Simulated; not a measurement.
# Where Y sits on Pd(111)

Y atoms on one face of a Pd(111) slab of four planes, one for every nine atoms of the outermost plane. The atoms were relaxed with PBE. Deeper planes are drawn paler.

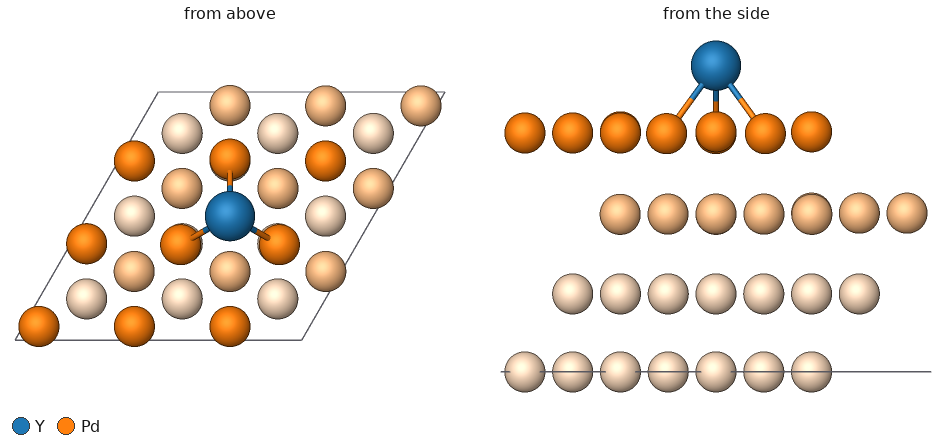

Each Y sits in a hollow between three atoms, 1.93 Å above the outermost plane of Pd, with Y–Pd distances of 2.55 Å. No atom of the second plane lies below it, which makes it the fcc hollow. Whether another site would be lower in energy isn't told by this run.

Run time: 18 min on 4 threads of Arm Neoverse V2, shared host (relaxation of atoms, PBE, YPd36, 37 atoms, k-mesh 4×4×1, cutoff 420 eV).
